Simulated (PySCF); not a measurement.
**NMR shielding calculation of C2H5ClGeO2**

- system: C2H5ClGeO2
- method: GIAO PBE0/pcSseg-1 NMR shielding, non-relativistic, gas phase (PySCF 2.14.0)

The geometry comes from this level: GFN2-xTB, NEB image 0 of 0 to 8. It belongs to a series of runs on one base structure; here: NEB image 0 of 0 to 8. Figures and captions count atoms from 1; the log counts them from 0 in places.

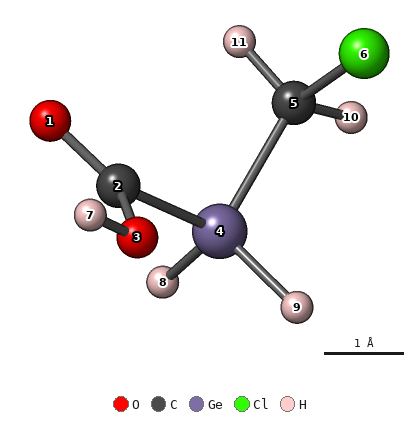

**Figure 1.** The structure (ball-and-stick view, seen at a tilt; atoms are numbered from 1 in the order of the input). Sticks mark near contacts.

**Summary**

- outcome: converged
- total energy: −2765.949247 hartree
- HOMO: −7.92 eV
- LUMO: −0.64 eV
- dipole moment: 1.70 D
- isotropic shielding, O: −159.4 to 94.3 ppm
- isotropic shielding, C: 6.5 to 155.4 ppm
- isotropic shielding, Ge: 1497.0 ppm
- isotropic shielding, Cl: 907.1 ppm
- isotropic shielding, H: 24.9 to 28.5 ppm
- hardware: 1 CPU thread, shared host
- wall time: 40 s
- peak memory: 0.77 GiB

Spin–orbit coupling is left out, which matters for the heavy atoms.

**The input**
```
{"job": {"kind": "nmr", "xc": "PBE0", "basis": "pcSseg-1", "pop": false}, "charge": 0, "multiplicity": 1}
O      1.677400    -0.673100    -1.385000
C      1.439000    -0.103200    -0.358500
O      2.276900    -0.057100     0.672300
Ge    -0.234400     0.881300     0.081500
C     -1.736800    -0.391400    -0.149700
Cl    -1.465700    -1.684500     1.044000
H      3.095100    -0.556800     0.495600
H     -0.424700     2.056000    -0.842800
H     -0.165600     1.348300     1.503200
H     -2.716400     0.036200     0.048600
H     -1.739400    -0.853100    -1.135200
```

The first line tells a small driver script what to run in PySCF; the rest is the geometry in Å.

Launch command:
```bash
OMP_NUM_THREADS=1 python <driver script> task.json out
```

**Log**
```
coarse grid: 46816 points
cycle   1  E = -2765.7644334345  dE =  1.394e-01  |g| = 1.213e+00  |ddm| = 3.144e+00
cycle   2  E = -2765.3622255410  dE =  4.022e-01  |g| = 1.872e+00  |ddm| = 1.738e+00
cycle   3  E = -2765.9130019164  dE = -5.508e-01  |g| = 4.490e-01  |ddm| = 1.345e+00
cycle   4  E = -2765.9467893322  dE = -3.379e-02  |g| = 1.213e-01  |ddm| = 2.959e-01
cycle   5  E = -2765.9489953249  dE = -2.206e-03  |g| = 3.587e-02  |ddm| = 7.862e-02
cycle   6  E = -2765.9491978541  dE = -2.025e-04  |g| = 8.454e-03  |ddm| = 2.174e-02
cycle   7  E = -2765.9492082240  dE = -1.037e-05  |g| = 1.557e-03  |ddm| = 6.699e-03
cycle   8  E = -2765.9492086945  dE = -4.705e-07  |g| = 3.410e-04  |ddm| = 1.647e-03
final grid: 96480 points
cycle   9  E = -2765.9492474286  dE =  2.463e-09  |g| = 5.076e-04  |ddm| = 1.293e-03
cycle  10  E = -2765.9492473004  dE =  1.282e-07  |g| = 9.748e-04  |ddm| = 9.931e-04
cycle  11  E = -2765.9492474799  dE = -1.796e-07  |g| = 1.136e-04  |ddm| = 6.015e-04
cycle  12  E = -2765.9492474825  dE = -2.565e-09  |g| = 1.803e-05  |ddm| = 9.577e-05
cycle  13  E = -2765.9492474826  dE = -5.912e-11  |g| = 3.686e-06  |ddm| = 1.578e-05
```

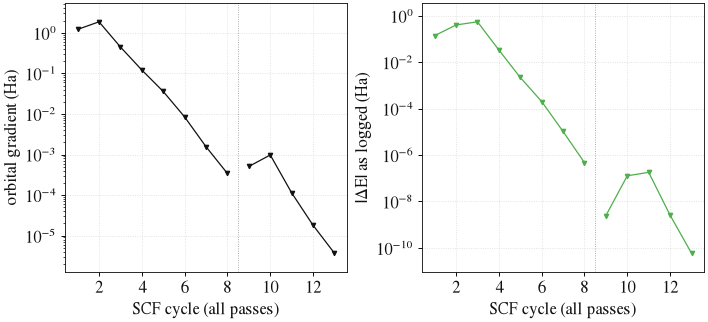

**Figure 2.** Convergence of the self-consistent field: orbital gradient and size of the energy change against the SCF cycle. The dotted line marks the change from a coarse to the final integration grid. The first 8 cycles use a coarse grid, the final grid takes over at cycle 9, and the field converges after 13 cycles in all.

```
converged SCF energy = -2765.9492474826

GIAO shielding tensors (ppm)
atom      isotropic    diamagn.    paramagn.     s11        s22        s33       span
  0 O     -159.361     402.403    -561.764   -467.438   -243.514    232.869    700.307
  1 C        6.491     252.737    -246.246    -98.086     42.676     74.882    172.967
  2 O       94.276     391.612    -297.336    -76.672    131.390    228.110    304.783
  3 Ge    1497.029    2753.402   -1256.373   1405.392   1532.741   1552.954    147.562
  4 C      155.395     250.428     -95.033    135.187    141.957    189.040     53.853
  5 Cl     907.108    1146.595    -239.488    808.156    824.856   1088.311    280.156
  6 H       24.923      29.400      -4.478     17.901     22.925     33.942     16.041
  7 H       27.140      27.888      -0.747     20.769     21.581     39.070     18.302
  8 H       27.214      27.960      -0.745     21.129     22.420     38.093     16.964
  9 H       28.464      28.832      -0.367     22.358     27.188     35.846     13.488
 10 H       28.183      29.512      -1.328     22.910     26.646     34.994     12.084
```

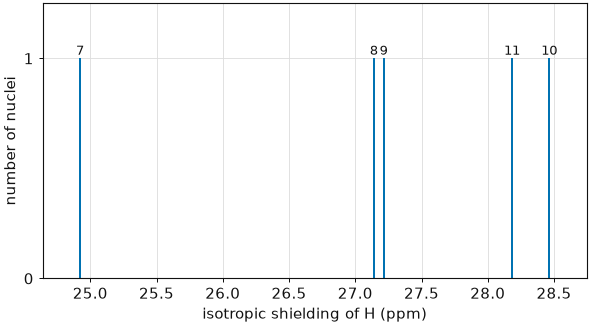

**Figure 3.** Isotropic shieldings of the hydrogen nuclei in this fixed geometry, labelled by atom number; shielding grows to the right, so chemical shift grows to the left. The least shielded is H7 (24.9 ppm), the most shielded H10 (28.5 ppm).

Hardware used: one thread of Intel Xeon at 2.5 GHz. The machine was shared with other jobs.
